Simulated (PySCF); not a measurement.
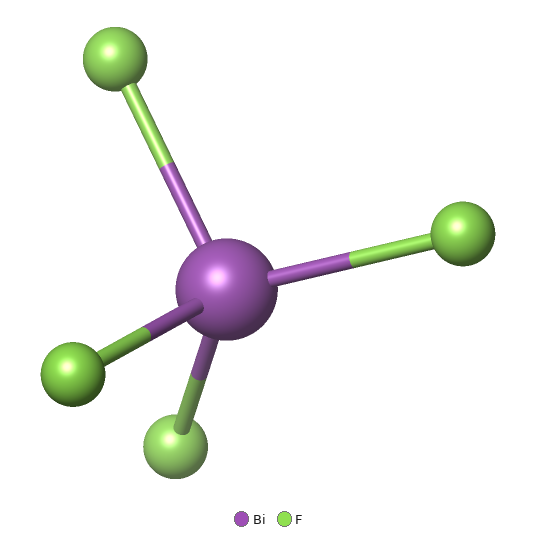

The species is neutral and a spin doublet. The computed structure is the end point of a PBE0/def2-SVP with core potentials optimisation. Properties computed with UKS-based PBE0, Bi def2-SVP with ECP60, F def2-SVP; scalar-relativistic core potentials; density fitting (PySCF 2.14.0).

Estimate the ⟨S²⟩ of the determinant.

Answer. 0.763.

Estimate the harmonic zero-point energy.

Answer. 15.6 kJ/mol.

What is the mean static polarisability?

Answer. 39.5 bohr³.

Give the HOMO energy (Kohn–Sham orbital) at this level.

Answer. −9.43 eV.

Cost: the PySCF run behind this (5 atoms in its input) needed 1.9 min of wall time on 4 threads (processor not recorded).
